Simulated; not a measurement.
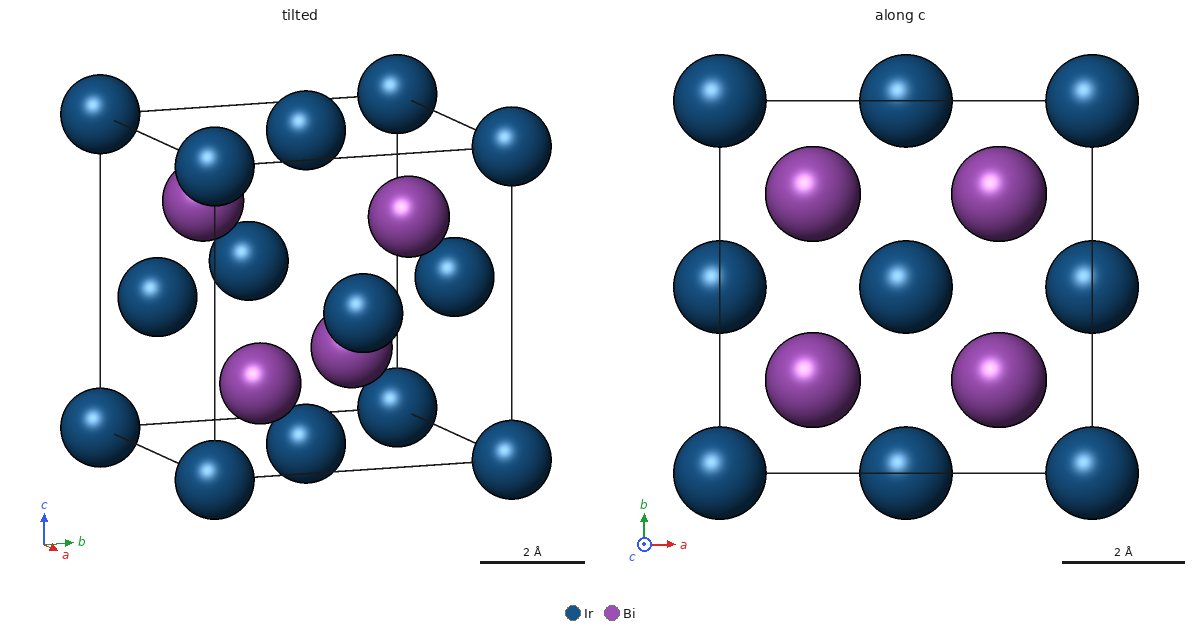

The crystal in a spheres-only representation, seen slightly off an axis and along the c axis. The frame is the conventional unit cell; atoms at its boundary are shown with their periodic copies.

BiIr, zinc blende (sphalerite type), space group F-43m (No. 216), a = 6.135 Å, b = 6.135 Å, c = 6.135 Å, α = 90.00°, β = 90.00°, γ = 90.00°. It goes back to a structure type filled with these elements by a generator (whether the compound takes this form wasn't checked). Earlier steps of the study, as a rule a relaxation of our own, may have changed the cell and positions, so they can lie some per cent off the listed ones. It went into a calculation with the program.

This one geometry was computed with an electronic-structure code (DFT, plane waves, PAW) at five levels of theory: PBEsol, PBE, LDA, PBE with spin-orbit coupling and r2SCAN.

### Which level gives the highest pressure at this volume, and what does that say about its equilibrium volume?

Highest: PBE (0.0 GPa) and PBE with spin-orbit coupling (0.3 GPa), which points to the largest equilibrium volume. Lowest, with the smallest volume: LDA (-5.7 GPa). Levels within 0.5 GPa of each other can't be told apart.

### How does the band gap change with the level of theory?

All levels give a metal.

### Collect the results in a table.

| level | cutoff (eV) | k-mesh of the run's cell | gap (eV) | pressure (GPa) |
| --- | --- | --- | --- | --- |
| PBEsol | 420 | 10×10×10 | metal | -3.7 |
| PBE | 420 | 10×10×10 | metal | 0.0 |
| LDA | 420 | 10×10×10 | metal | -5.7 |
| PBE with spin-orbit coupling | 420 | 10×10×10 | metal | 0.3 |
| r2SCAN | 500 | 10×10×10 | metal | -2.6 |

Gaps are taken on the k-mesh, the band path or extra points of each run.

Wall times with 2 atoms in the input: PBE single point, 2 s; LDA single point, 2.7 s; PBEsol single point, 2.7 s; r2SCAN single point, 9.5 s; PBE single point with spin-orbit coupling, 18 s. They ran on 2 threads of Arm Neoverse V2. Launch command: `dft run input.yaml --threads 2 --pin off --max-ram 2662MiB --backend cpu --events-out ev --progress --plain --runs-dir out`. This isn't a like-for-like benchmark. The hosts were shared, so the times are rough. The program was a development build.
